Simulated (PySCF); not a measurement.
# What a change does: excited-state calculation on C2H9GeN

System: C2H9GeN, SMILES C[NH][GeH2][CH3].
Method of the first run: TDDFT HF/def2-SVPD, vertical, gas phase, core orbitals frozen in the response (PySCF 2.14.0).

The geometry comes from this level: PBE0-D3(BJ)/def2-SVP. Text and figures count atoms from 1; the logs count them from 0 in places.

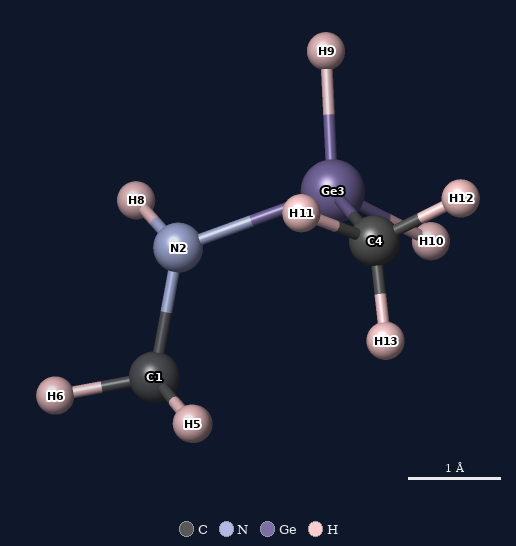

**Figure 1.** The input geometry (ball-and-stick view, seen at a tilt; atoms are numbered from 1 in the order of the input). Sticks mark near contacts.

## Input file, the first run
```
{"job": {"kind": "uv", "xc": "HF", "basis": "def2-SVPD", "ip": true}, "charge": 0, "multiplicity": 1}
C      1.633897     0.682442     0.344242
N      0.870265    -0.503332     0.652050
Ge    -0.687341    -0.867380    -0.255564
C     -1.986574     0.514211     0.187202
H      0.973774     1.565369     0.336664
H      2.393886     0.873154     1.121577
H      2.160142     0.666125    -0.633429
H      1.460910    -1.319264     0.780507
H     -1.138688    -2.258002     0.234018
H     -0.491352    -0.912760    -1.797695
H     -2.063185     0.613413     1.279412
H     -2.975944     0.259980    -0.219917
H     -1.682433     1.483987    -0.233524
```

The first line tells a small driver script what to run in PySCF; the rest is the geometry in Å.

Launched with:
```bash
OMP_NUM_THREADS=1 python <driver script> task.json out
```

Hardware: 1 CPU thread, shared host.

## Output (the first run)
```
final grid: 94800 points
cycle   1  E = -2210.3912352402  dE = -4.662e-01  |g| = 3.725e-01  |ddm| = 3.971e+00
cycle   2  E = -2210.4326538760  dE = -4.142e-02  |g| = 1.458e-01  |ddm| = 8.098e-01
cycle   3  E = -2210.4368076265  dE = -4.154e-03  |g| = 5.637e-02  |ddm| = 2.428e-01
cycle   4  E = -2210.4375153448  dE = -7.077e-04  |g| = 7.318e-03  |ddm| = 1.295e-01
cycle   5  E = -2210.4375358769  dE = -2.053e-05  |g| = 2.379e-03  |ddm| = 2.518e-02
cycle   6  E = -2210.4375383937  dE = -2.517e-06  |g| = 6.788e-04  |ddm| = 1.074e-02
cycle   7  E = -2210.4375386703  dE = -2.766e-07  |g| = 2.247e-04  |ddm| = 2.798e-03
cycle   8  E = -2210.4375387095  dE = -3.919e-08  |g| = 8.407e-05  |ddm| = 1.355e-03
cycle   9  E = -2210.4375387139  dE = -4.458e-09  |g| = 2.352e-05  |ddm| = 3.046e-04
cycle  10  E = -2210.4375387144  dE = -4.829e-10  |g| = 6.012e-06  |ddm| = 9.089e-05
converged SCF energy = -2210.4375387144

Static polarisability (au): isotropic 61.291, principal 56.265 61.464 66.143

Singlet excitations
state   eV       nm        f      main configurations
  1   7.0271    176.4   0.00625   H->L 0.35, H->L+1 0.22, H->L+2 0.16
  2   8.2109    151.0   0.04606   H->L+1 0.39, H->L 0.27, H->L+4 0.10
  3   8.4173    147.3   0.05400   H->L+2 0.34, H->L 0.15, H->L+3 0.14
  4   8.7402    141.9   0.02247   H->L+3 0.54, H->L+2 0.21
  5   8.9503    138.5   0.12883   H->L+5 0.47, H->L+4 0.18
  6   9.3376    132.8   0.09160   H->L+4 0.24, H-1->L+1 0.18, H->L+5 0.18
  7   9.5416    129.9   0.06273   H-1->L+1 0.21, H-1->L 0.20, H->L+7 0.19
  8   9.7177    127.6   0.05627   H-2->L+1 0.28, H-1->L 0.12, H-1->L+3 0.12
  9   9.8532    125.8   0.22362   H-2->L 0.42, H->L+7 0.09
 10   9.8714    125.6   0.00727   H-1->L+1 0.14, H-1->L+3 0.12, H-1->L+2 0.10

Triplet excitations (Tamm-Dancoff, eV): 6.5484 7.6297 7.9755 8.1495
Vertical ionisation energy (delta-SCF) = 7.4979 eV
```

For the second run the input was changed thus:
```diff
-"xc": "HF"
+"xc": "B3LYP"
```

How does the second run compare with the first run?

The total energies belong to different methods, so their difference says nothing on which is more stable or more accurate. The HOMO goes from −9.89 to −6.29 eV. The LUMO goes from 2.45 to 0.27 eV. The dipole moment goes from 0.43 to 0.40 D. The lowest excitation goes from 7.03 to 5.51 eV. The strongest computed line goes from 9.85 to 6.95 eV (the strongest in each run, whichever transition that is). The method changes from HF to B3LYP. The SCF takes 11 iterations against 10.

## Output (the second run)
```
coarse grid: 45144 points
cycle   1  E = -2213.0105711762  dE = -5.561e-01  |g| = 6.286e-01  |ddm| = 4.345e+00
cycle   2  E = -2212.9210352078  dE =  8.954e-02  |g| = 8.994e-01  |ddm| = 2.232e+00
cycle   3  E = -2213.0804155381  dE = -1.594e-01  |g| = 1.161e-01  |ddm| = 1.431e+00
cycle   4  E = -2213.0831969844  dE = -2.781e-03  |g| = 2.943e-02  |ddm| = 1.976e-01
cycle   5  E = -2213.0833718380  dE = -1.749e-04  |g| = 6.551e-03  |ddm| = 4.492e-02
cycle   6  E = -2213.0833830879  dE = -1.125e-05  |g| = 2.226e-03  |ddm| = 1.283e-02
cycle   7  E = -2213.0833840805  dE = -9.926e-07  |g| = 2.238e-04  |ddm| = 2.839e-03
final grid: 94800 points
cycle   8  E = -2213.0833523064  dE = -7.317e-08  |g| = 2.686e-04  |ddm| = 8.246e-03
cycle   9  E = -2213.0833522990  dE =  7.354e-09  |g| = 3.435e-04  |ddm| = 8.226e-04
cycle  10  E = -2213.0833523223  dE = -2.324e-08  |g| = 3.284e-05  |ddm| = 4.002e-04
cycle  11  E = -2213.0833523225  dE = -2.506e-10  |g| = 1.233e-05  |ddm| = 6.092e-05
converged SCF energy = -2213.0833523225

Static polarisability (au): isotropic 67.083, principal 60.960 66.851 73.437

Singlet excitations
state   eV       nm        f      main configurations
  1   5.5074    225.1   0.00184   H->L 0.87, H->L+1 0.11
  2   5.9114    209.7   0.02417   H->L+1 0.86, H->L 0.11
  3   6.2986    196.8   0.03640   H->L+2 0.97
  4   6.6585    186.2   0.01248   H->L+3 0.97
  5   6.9459    178.5   0.03793   H->L+4 0.94
  6   7.1337    173.8   0.00627   H->L+5 0.97
  7   7.6373    162.3   0.03704   H->L+6 0.93
  8   7.9511    155.9   0.02380   H->L+7 0.59, H->L+8 0.26, H-1->L 0.11
  9   7.9878    155.2   0.00211   H-1->L 0.83, H->L+7 0.14
 10   8.0110    154.8   0.02123   H->L+8 0.67, H->L+7 0.23

Triplet excitations (Tamm-Dancoff, eV): 5.2731 5.6960 6.0696 6.4748
Vertical ionisation energy (delta-SCF) = 8.5983 eV
```

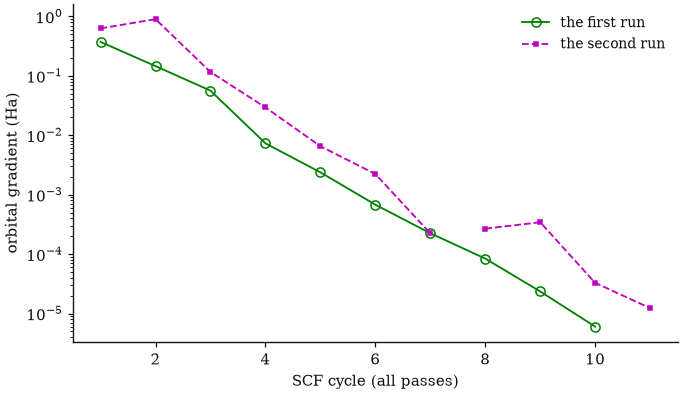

**Figure 2.** Convergence of the two runs: orbital gradient against the SCF cycle. A break in a curve parts two SCF passes (coarse and final grid). The first run takes 10 cycles in all, and the second run takes 11.

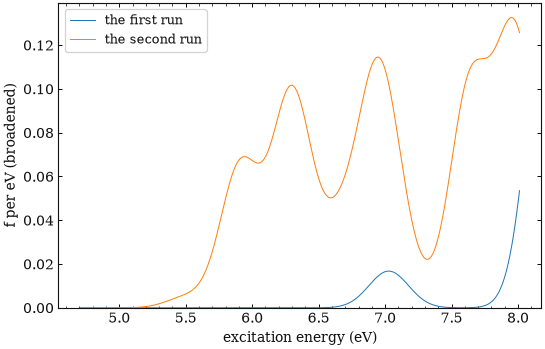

**Figure 3.** Absorption of the two runs from their computed states, each broadened by a Gaussian of 0.35 eV full width; the range ends where the shorter list of states ends.

## The two runs side by side

| quantity | the first run | the second run |
| --- | --- | --- |
| outcome | converged | converged |
| total energy (hartree) | −2210.437539 | −2213.083352 |
| HOMO (eV) | −9.89 | −6.29 |
| LUMO (eV) | 2.45 | 0.27 |
| dipole moment (D) | 0.43 | 0.40 |
| lowest excitation (eV) | 7.03 | 5.51 |
| SCF iterations | 10 | 11 |
| strongest computed line (eV) | 9.85 | 6.95 |
| basis functions | 170 | 170 |
| wall time (shared host) | 12 s | 35 s |

For both runs: Spin–orbit coupling is left out, which matters for the heavy atoms.

Hardware for the timed runs behind this: one thread of Arm Neoverse V2. The machines were shared with other jobs.
